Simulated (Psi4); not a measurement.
**Single-point calculation of H$_{2}$**

- system: H$_{2}$
- method: CCSD(T)/6-31G, RHF (Psi4 1.11)

The geometry comes from this level: PBE0-D4/def2-TZVP.

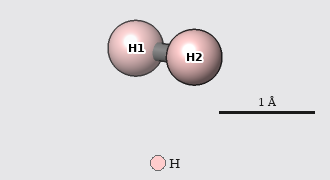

The structure as given in the input (ball-and-stick view, seen at a tilt; atoms are numbered from 1 in the order of the input). Bond lengths as drawn: H–H 0.75 Å.

Input file (calc.inp):
```
memory 1.6 GB

molecule m {
  H      0.60338955    -0.18746083     0.31274967
  H     -0.60338955     0.18746083    -0.31274967
  units bohr
  symmetry c1
}

set globals {
  reference       rhf
  puream          true
  e_convergence   1e-09
  d_convergence   1e-08
  scf_type        pk
  num_frozen_docc 0
}

e, wfn = energy("ccsd(t)/6-31G", return_wfn=True)
print_variables()
```

Machine: 1 thread of AMD EPYC (Zen 3), 16 GiB of memory available, shared host.

Run as:
```bash
psi4 -n 1 calc.inp calc.out
```

Log:
```
Psi4 1.11 release

   => Loading Basis Set <=

    Name: 6-31G
    Role: ORBITAL
    Keyword: BASIS

         ---------------------------------------------------------
                                   SCF
                              RHF Reference
                        1 Threads,   1525 MiB Core
         ---------------------------------------------------------

  ==> Geometry <==

    Molecular point group: c1
    Full point group: D_inf_h

    Geometry (in Bohr), charge = 0, multiplicity = 1:

       Center              X                  Y                   Z               Mass
    ------------   -----------------  -----------------  -----------------  -----------------
         H            0.705005580062     0.000000000000     0.000000000000     1.007825032230
         H           -0.705005580062     0.000000000000     0.000000000000     1.007825032230

  Running in c1 symmetry.

  Rotational constants: A = ************  B =     60.08886  C =     60.08886 [cm^-1]
  Rotational constants: A = ************  B = 1801418.78914  C = 1801418.78914 [MHz]
  Nuclear repulsion =    0.709214244738328

  Charge       = 0
  Multiplicity = 1
  Electrons    = 2
  Nalpha       = 1
  Nbeta        = 1

  ==> Algorithm <==

  SCF Algorithm Type is PK.
  DIIS enabled.
  MOM disabled.
  Fractional occupation disabled.
  Guess Type is SAD.
  Energy threshold   = 1.00e-09
  Density threshold  = 1.00e-08
  Integral threshold = 1.00e-12

  ==> Primary Basis <==

  Basis Set: 6-31G
    Blend: 6-31G
    Number of shells: 4
    Number of basis functions: 4
    Number of Cartesian functions: 4
    Spherical Harmonics?: true
    Max angular momentum: 0

  ==> Integral Setup <==

  Using in-core PK algorithm.
   Calculation information:
      Number of atoms:                   2
      Number of AO shells:               4
      Number of primitives:              8
      Number of atomic orbitals:         4
      Number of basis functions:         4

      Integral cutoff                 1.00e-12
      Number of threads:                 1

  Performing in-core PK
  Using 110 doubles for integral storage.
  We computed 55 shell quartets total.
  Whereas there are 55 unique shell quartets.

  ==> DiskJK: Disk-Based J/K Matrices <==

    J tasked:                  Yes
    K tasked:                  Yes
    wK tasked:                  No
    Memory [MiB]:             1144
    Schwarz Cutoff:          1E-12

  Minimum eigenvalue in the overlap matrix is 9.7491283561E-02.
  Reciprocal condition number of the overlap matrix is 3.4409967823E-02.
    Using symmetric orthogonalization.

  ==> Pre-Iterations <==

  SCF Guess: Superposition of Atomic Densities via on-the-fly atomic UHF (no occupation information).

   -------------------------
    Irrep   Nso     Nmo
   -------------------------
     A          4       4
   -------------------------
    Total       4       4
   -------------------------

  ==> Iterations <==

                        Total Energy        Delta E     RMS |[F,P]|

   @RHF iter SAD:    -0.85239279686286   -8.52393e-01   0.00000e+00
   @RHF iter   1:    -1.12485850066087   -2.72466e-01   1.14259e-02 ADIIS/DIIS
   @RHF iter   2:    -1.12660303602205   -1.74454e-03   1.68310e-03 ADIIS/DIIS
   @RHF iter   3:    -1.12664182993012   -3.87939e-05   1.75998e-05 DIIS
   @RHF iter   4:    -1.12664183417508   -4.24496e-09   1.42439e-08 DIIS
   @RHF iter   5:    -1.12664183417509   -2.22045e-15   7.60628e-12 DIIS
  Energy and wave function converged.

  ==> Post-Iterations <==

    Orbital Energies [Eh]
    ---------------------

    Doubly Occupied:

       1A     -0.593958

    Virtual:

       2A      0.236827     3A      0.777694     4A      1.396363

    Final Occupation by Irrep:
              A
    DOCC [     1 ]
    NA   [     1 ]
    NB   [     1 ]

  @RHF Final Energy:    -1.12664183417509

   => Energetics <=

    Nuclear Repulsion Energy =              0.7092142447383283
    One-Electron Energy =                  -2.4837955151136786
    Two-Electron Energy =                   0.6479394362002637
    Total Energy =                         -1.1266418341750866

Computation Completed

Properties will be evaluated at   0.000000,   0.000000,   0.000000 [a0]

Properties computed using the SCF density matrix

 Multipole Moments:

 ------------------------------------------------------------------------------------
     Multipole            Electronic (a.u.)      Nuclear  (a.u.)        Total (a.u.)
 ------------------------------------------------------------------------------------

 L = 1.  Multiply by 2.5417464519 to convert [e a0] to [Debye]
 Dipole X            :         -0.0000000            0.0000000           -0.0000000
 Dipole Y            :          0.0000000            0.0000000            0.0000000
 Dipole Z            :          0.0000000            0.0000000            0.0000000
 Magnitude           :                                                    0.0000000

 ------------------------------------------------------------------------------------

	total time  =          1 seconds =       0.02 minutes
 MINTS: Wrapper to libmints.

   Calculation information:
      Number of threads:                 1
      Number of atoms:                   2
      Number of AO shells:               4
      Number of SO shells:               4
      Number of primitives:              8
      Number of atomic orbitals:         4
      Number of basis functions:         4

      Number of irreps:                  1
      Integral cutoff                 1.00e-12
      Number of functions per irrep: [   4 ]

 OEINTS: Overlap, kinetic, potential, dipole, and quadrupole integrals
         stored in file 35.

      Computing two-electron integrals...done
      Computed 55 non-zero two-electron integrals.
        Stored in file 33.

	Wfn Parameters:
	--------------------
	Wavefunction         = CCSD_T
	Number of irreps     = 1
	Number of MOs        = 4
	Number of active MOs = 4
	AO-Basis             = NONE
	Semicanonical        = false
	Reference            = RHF
	Print Level          = 1

	IRREP	# MOs	# FZDC	# DOCC	# SOCC	# VIRT	# FZVR
	-----	-----	------	------	------	------	------
	 A	   4	    0	    1	    0	    3	    0
	Transforming integrals...
	IWL integrals will be deleted.
	(OO|OO)...
	Presorting SO-basis two-electron integrals.
	Sorting File: SO Ints (nn|nn) nbuckets = 1
	Constructing frozen core operators
	Starting first half-transformation.
	Sorting half-transformed integrals.
	First half integral transformation complete.
	Starting second half-transformation.
	Two-electron integral transformation complete.
	(OO|OV)...
	Starting second half-transformation.
	Two-electron integral transformation complete.
	(OO|VV)...
	Starting second half-transformation.
	Two-electron integral transformation complete.
	(OV|OO)...
	Starting first half-transformation.
	Sorting half-transformed integrals.
	First half integral transformation complete.
	Starting second half-transformation.
	Two-electron integral transformation complete.
	(OV|OV)...
	Starting second half-transformation.
	Two-electron integral transformation complete.
	(OV|VV)...
	Starting second half-transformation.
	Two-electron integral transformation complete.
	(VV|OO)...
	Starting first half-transformation.
	Sorting half-transformed integrals.
	First half integral transformation complete.
	Starting second half-transformation.
	Two-electron integral transformation complete.
	(VV|OV)...
	Starting second half-transformation.
	Two-electron integral transformation complete.
	(VV|VV)...
	Starting second half-transformation.
	Two-electron integral transformation complete.
	Frozen core energy     =      0.00000000000000

	Size of irrep 0 of <ab|cd> integrals:      0.000 (MW) /      0.001 (MB)
	Total:                                     0.000 (MW) /      0.001 (MB)

	Size of irrep 0 of <ia|bc> integrals:      0.000 (MW) /      0.000 (MB)
	Total:                                     0.000 (MW) /      0.000 (MB)

	Size of irrep 0 of tijab amplitudes:       0.000 (MW) /      0.000 (MB)
	Total:                                     0.000 (MW) /      0.000 (MB)

	Nuclear Rep. energy          =      0.70921424473833
	SCF energy                   =     -1.12664183417509
	One-electron energy          =     -2.48379551512594
	Two-electron energy          =      0.64793943621253
	Reference energy             =     -1.12664183417509

	total time  =          0 seconds =       0.00 minutes
            **************************
            *                        *
            *        CCENERGY        *
            *                        *
            **************************

    Nuclear Rep. energy (wfn)     =    0.709214244738328
    SCF energy          (wfn)     =   -1.126641834175087
    Reference energy    (file100) =   -1.126641834175087

    Input parameters:
    -----------------
    Wave function   =     CCSD_T
    Reference wfn   =     RHF
    Brueckner       =     No
    Memory (Mbytes) =     1600.0
    Maxiter         =     50
    R_Convergence   =     1.0e-07
    E_Convergence   =     1.0e-09
    Restart         =     Yes
    DIIS            =     Yes
    AO Basis        =     NONE
    ABCD            =     NEW
    Cache Level     =     2
    Cache Type      =     LOW
    Print Level     =     1
    Num. of threads =     1
    # Amps to Print =     10
    Print MP2 Amps? =     No
    Analyze T2 Amps =     No
    Print Pair Ener =     No
    Local CC        =     No
    SCS-MP2         =     False
    SCSN-MP2        =     False
    SCS-CCSD        =     False

MP2 correlation energy -0.0174479284555587
                Solving CC Amplitude Equations
                ------------------------------
  Iter             Energy              RMS        T1Diag      D1Diag    New D1Diag    D2Diag
  ----     ---------------------    ---------   ----------  ----------  ----------   --------
     0        -0.017447928455559    0.000e+00    0.000000    0.000000    0.000000    0.081914
     1        -0.022570711706521    2.664e-02    0.002307    0.003262    0.003262    0.107673
     2        -0.025044109136280    9.595e-03    0.004036    0.005708    0.005708    0.121145
     3        -0.025053201776977    8.589e-04    0.004173    0.005902    0.005902    0.121560
     4        -0.025057192776493    5.644e-05    0.004161    0.005885    0.005885    0.121592
     5        -0.025055851621170    5.351e-06    0.004161    0.005885    0.005885    0.121584
     6        -0.025056048903699    7.875e-07    0.004162    0.005886    0.005886    0.121585
     7        -0.025056013541993    1.462e-07    0.004162    0.005886    0.005886    0.121585
     8        -0.025056013907389    1.633e-09    0.004162    0.005886    0.005886    0.121585
     9        -0.025056013907124    1.858e-12    0.004162    0.005886    0.005886    0.121585

    Iterations converged.

    Largest TIA Amplitudes:
              0   1         0.0058859027

    Largest TIjAb Amplitudes:
      0   0   0   0        -0.0782483215
      0   0   1   1        -0.0506552441
      0   0   0   2        -0.0460156282
      0   0   2   0        -0.0460156282
      0   0   2   2        -0.0431181919

    SCF energy       (wfn)                    =   -1.126641834175087
    Reference energy (file100)                =   -1.126641834175087

    Opposite-spin MP2 correlation energy      =   -0.017447928455559
    Same-spin MP2 correlation energy          =    0.000000000000000
    Singles MP2 correlation energy            =   -0.000000000000000
    MP2 correlation energy                    =   -0.017447928455559
      * MP2 total energy                      =   -1.144089762630646

    Opposite-spin CCSD correlation energy     =   -0.025056013907124
    Same-spin CCSD correlation energy         =    0.000000000000000
    Singles CCSD correlation energy           =    0.000000000000000
    CCSD correlation energy                   =   -0.025056013907124
      * CCSD total energy                     =   -1.151697848082212

            **************************
            *                        *
            *        CCTRIPLES       *
            *                        *
            **************************

    Wave function   =    CCSD_T
    Reference wfn   =      RHF

    Nuclear Rep. energy (wfn)                =    0.709214244738328
    SCF energy          (wfn)                =   -1.126641834175087
    Reference energy    (file100)            =   -1.126641834175087
    CCSD energy         (file100)            =   -0.025056013907124
    Total CCSD energy   (file100)            =   -1.151697848082212

    Number of ijk index combinations:                1
    Approx. words needed per explicit thread:             108
    Number of threads for explicit ijk threading:    1

    MKL num_threads set to 1 for explicit threading.

    (T) energy                                =    0.000000000000000
      * CCSD(T) total energy                  =   -1.151697848082212

  Variable Map:
  ----------------------------------------------------------------------------
  "(T) CORRECTION ENERGY"                 =>       0.000000000000
  "CC D1 DIAGNOSTIC"                      =>       0.005885902712
  "CC D2 DIAGNOSTIC"                      =>       0.121584571864
  "CC NEW D1 DIAGNOSTIC"                  =>       0.005885902712
  "CC T1 DIAGNOSTIC"                      =>       0.004161961721
  "CCSD CORRELATION ENERGY"               =>      -0.025056013907
  "CCSD DOUBLES ENERGY"                   =>      -0.025056013907
  "CCSD ITERATIONS"                       =>       9.000000000000
  "CCSD OPPOSITE-SPIN CORRELATION ENERGY" =>      -0.025056013907
  "CCSD SAME-SPIN CORRELATION ENERGY"     =>       0.000000000000
  "CCSD SINGLES ENERGY"                   =>       0.000000000000
  "CCSD TOTAL ENERGY"                     =>      -1.151697848082
  "CCSD(T) CORRELATION ENERGY"            =>      -0.025056013907
  "CCSD(T) TOTAL ENERGY"                  =>      -1.151697848082
  "CURRENT CORRELATION ENERGY"            =>      -0.025056013907
  "CURRENT ENERGY"                        =>      -1.151697848082
  "CURRENT REFERENCE ENERGY"              =>      -1.126641834175
  "DD SOLVATION ENERGY"                   =>       0.000000000000
  "HF KINETIC ENERGY"                     =>       1.119162047776
  "HF POTENTIAL ENERGY"                   =>      -2.245803881951
  "HF TOTAL ENERGY"                       =>      -1.126641834175
  "HF VIRIAL RATIO"                       =>       2.006683381030
  "MP2 CORRELATION ENERGY"                =>      -0.017447928456
  "MP2 DOUBLES ENERGY"                    =>      -0.017447928456
  "MP2 OPPOSITE-SPIN CORRELATION ENERGY"  =>      -0.017447928456
  "MP2 SAME-SPIN CORRELATION ENERGY"      =>       0.000000000000
  "MP2 SINGLES ENERGY"                    =>      -0.000000000000
  "MP2 TOTAL ENERGY"                      =>      -1.144089762631
  "NUCLEAR REPULSION ENERGY"              =>       0.709214244738
  "ONE-ELECTRON ENERGY"                   =>      -2.483795515114
  "PCM POLARIZATION ENERGY"               =>       0.000000000000
  "PE ENERGY"                             =>       0.000000000000
  "SCF ITERATION ENERGY"                  =>      -1.126641834175
  "SCF ITERATIONS"                        =>       5.000000000000
  "SCF TOTAL ENERGY"                      =>      -1.126641834175
  "TWO-ELECTRON ENERGY"                   =>       0.647939436200

  Array Variable Map:
  ----------------------------------------------------------------------------
  "CURRENT DIPOLE"                        =>      -0.000000000000 ... 0.000000000000 1 by 3
  "SCF DIPOLE"                            =>      -0.000000000000 ... 0.000000000000 1 by 3
  "SCF TOTAL ENERGIES"                    =>      -0.852392796863 ... -1.126641834175 1 by 6

    Psi4 run time: 0:00:03.64
```

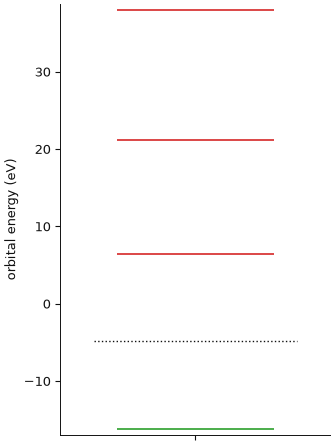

Orbital energies near the frontier (SCF reference); the dotted line parts filled from empty levels, and levels within 0.02 eV of each other stand side by side. Highest filled −16.16 eV, lowest empty 6.44 eV, 22.60 eV apart.

Summary:

```tsv
quantity	value
outcome	converged
total energy	−1.151698 hartree
SCF energy	−1.126642 hartree
MP2 energy	−1.144090 hartree
CCSD energy	−1.151698 hartree
correlation energy	−0.025056 hartree
(T) correction	0.000000 hartree
basis functions	4
T1 diagnostic	0.004
HOMO of the SCF reference	−16.16 eV
LUMO of the SCF reference	6.44 eV
wall time	6 s
peak memory	0.17 GiB
```
